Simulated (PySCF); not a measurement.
NMR shielding calculation of C₃H₄F₃O₃ (charge −1)

System: C₃H₄F₃O₃, charge −1.
Method: GIAO PBE0/pcSseg-1 NMR shielding, non-relativistic, gas phase (PySCF 2.14.0).

The geometry comes from this level: GFN2-xTB, proton held. Figures and captions count atoms from 1; the log counts them from 0 in places.

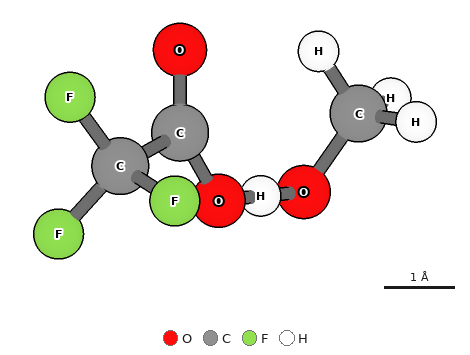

The input geometry (ball-and-stick view, seen at a tilt). Bond lengths as drawn: C–C 1.61 Å, C–F 1.35 Å, C–H 1.10 to 1.11 Å, C–O 1.21 to 1.38 Å and H–O 1.16 Å.

The input:
```
{"job": {"kind": "nmr", "xc": "PBE0", "basis": "pcSseg-1", "pop": false, "iso": false}, "charge": -1, "multiplicity": 1, "parts": [{"atoms": "0-7", "charge": 0, "multiplicity": 1}, {"atoms": "8-12", "charge": -1, "multiplicity": 1}]}
O      1.105440     0.751230    -0.052380
C      0.052880     0.182680    -0.418440
O     -0.236480    -0.473320    -1.390950
C     -1.121250     0.414990     0.655780
F     -0.764980     0.057540     1.906670
F     -1.492620     1.711940     0.732350
F     -2.248280    -0.273480     0.383210
H      2.114430     0.666060    -0.609430
C      2.857570     0.709820    -2.505200
O      3.133360     0.597620    -1.162760
H      2.044200     0.037960    -2.827700
H      2.558310     1.739380    -2.792420
H      3.752760     0.455850    -3.096610
```

The first line tells a small driver script what to run in PySCF; the rest is the geometry in Å.

Run on 1 CPU thread, shared host.

Run as:
```bash
OMP_NUM_THREADS=1 python <driver script> task.json out
```

Log:
```
coarse grid: 12256 points
cycle   1  E = -640.8005263522  dE =  1.458e+00  |g| = 1.468e+00  |ddm| = 3.107e+00
cycle   2  E = -639.9407591315  dE =  8.598e-01  |g| = 2.664e+00  |ddm| = 3.118e+00
cycle   3  E = -641.1742114582  dE = -1.233e+00  |g| = 2.361e-01  |ddm| = 2.307e+00
cycle   4  E = -641.1771329388  dE = -2.921e-03  |g| = 2.053e-01  |ddm| = 2.605e-01
cycle   5  E = -641.1842247690  dE = -7.092e-03  |g| = 4.649e-02  |ddm| = 1.392e-01
cycle   6  E = -641.1846272395  dE = -4.025e-04  |g| = 8.588e-03  |ddm| = 3.459e-02
cycle   7  E = -641.1846385102  dE = -1.127e-05  |g| = 3.205e-03  |ddm| = 6.302e-03
cycle   8  E = -641.1846402412  dE = -1.731e-06  |g| = 5.769e-04  |ddm| = 2.521e-03
final grid: 123552 points
cycle   9  E = -641.2898812929  dE = -4.338e-05  |g| = 1.417e-02  |ddm| = 2.069e-02
cycle  10  E = -641.2898371038  dE =  4.419e-05  |g| = 2.144e-02  |ddm| = 1.918e-02
cycle  11  E = -641.2899142331  dE = -7.713e-05  |g| = 1.508e-03  |ddm| = 1.237e-02
cycle  12  E = -641.2899145884  dE = -3.553e-07  |g| = 6.347e-04  |ddm| = 1.184e-03
cycle  13  E = -641.2899146553  dE = -6.691e-08  |g| = 2.154e-04  |ddm| = 5.323e-04
cycle  14  E = -641.2899146647  dE = -9.323e-09  |g| = 3.898e-05  |ddm| = 1.567e-04
cycle  15  E = -641.2899146649  dE = -2.767e-10  |g| = 1.370e-05  |ddm| = 3.340e-05
```

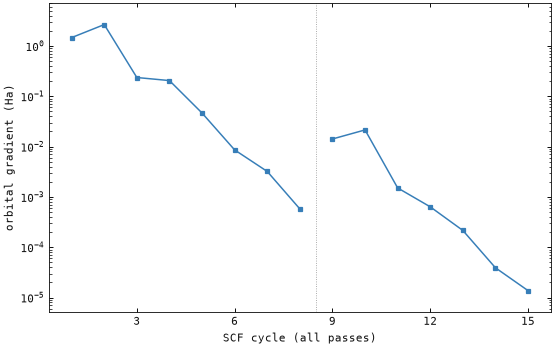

Convergence of the self-consistent field: orbital gradient against the SCF cycle. The dotted line marks the change from a coarse to the final integration grid. The first 8 cycles use a coarse grid, the final grid takes over at cycle 9, and the field converges after 15 cycles in all.

```
converged SCF energy = -641.2899146649

GIAO shielding tensors (ppm)
atom      isotropic    diamagn.    paramagn.     s11        s22        s33       span
  0 O       73.187     401.843    -328.656    -84.066     86.454    217.173    301.238
  1 C       27.001     248.754    -221.753    -71.187     61.218     90.973    162.161
  2 O      -27.205     402.954    -430.159   -229.547   -122.255    270.188    499.735
  3 C       57.196     242.360    -185.164     47.548     53.588     70.452     22.904
  4 F      263.643     474.081    -210.438    177.199    256.043    357.686    180.487
  5 F      262.830     472.547    -209.717    176.273    253.705    358.511    182.239
  6 F      266.848     472.569    -205.721    178.983    266.963    354.598    175.615
  7 H       12.700      20.808      -8.108     -6.279     -1.048     45.428     51.707
  8 C      132.290     239.991    -107.702    102.116    114.311    180.442     78.326
  9 O      331.712     404.881     -73.169    253.883    331.527    409.726    155.843
 10 H       27.275      29.207      -1.933     23.134     26.555     32.136      9.002
 11 H       28.085      28.591      -0.506     24.110     25.485     34.662     10.552
 12 H       28.133      27.409       0.724     24.310     26.050     34.039      9.728
```

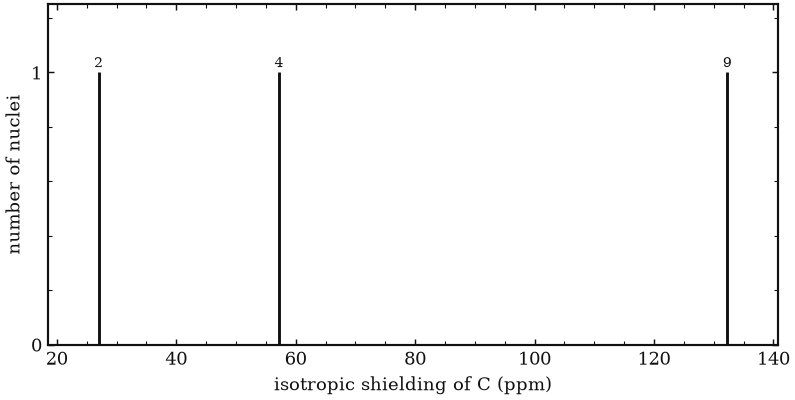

Isotropic shieldings of the carbon nuclei in this fixed geometry, labelled by atom number; shielding grows to the right, so chemical shift grows to the left. The least shielded is C2 (27.0 ppm), the most shielded C9 (132.3 ppm).

Key numbers:

- outcome: converged
- total energy: −641.289915 hartree
- HOMO: −1.54 eV
- LUMO: 4.61 eV
- isotropic shielding, O: −27.2 to 331.7 ppm
- isotropic shielding, C: 27.0 to 132.3 ppm
- isotropic shielding, F: 262.8 to 266.8 ppm
- isotropic shielding, H: 12.7 to 28.1 ppm
- wall time: 17 s
- peak memory: 0.84 GiB

Hardware: one thread of Arm Neoverse V2. The machine was shared with other jobs.
